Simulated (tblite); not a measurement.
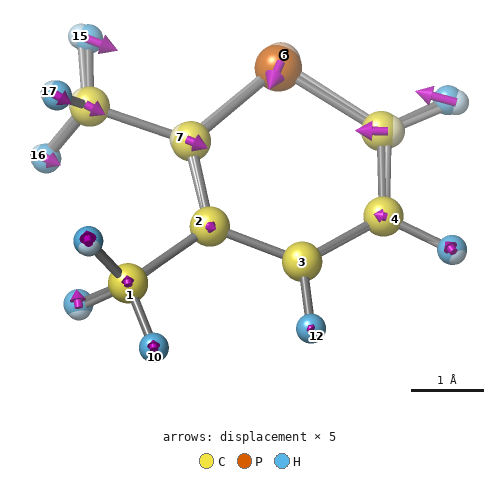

This is a relaxation of C$_{7}$H$_{9}$P. The starting structure is drawn faded, the final one solid; purple arrows show the displacements, magnified 5 times. The two geometries are superimposed by the best rigid fit.

The picture is a ball-and-stick view, seen at a tilt.

Theory: GFN2-xTB geometry optimisation, gas phase in tblite 0.8.0. 

What happened in the run?

Answer. After 24 geometry steps the energy has fallen by 0.388 eV. An H atom moves most after the best rigid fit: 0.12 Å. Largest moves by element: H 0.12 Å, P 0.10 Å, C 0.09 Å. Some distances before and after: C–P 1.856 → 1.746 Å, C–P 1.831 → 1.730 Å, C–C 1.432 → 1.391 Å, C–C 1.405 → 1.384 Å. Bond angles that change, for instance: C–C–H 112.9° → 110.2°, C–C–C 116.0° → 118.4°, C–C–H 112.9° → 110.8°.
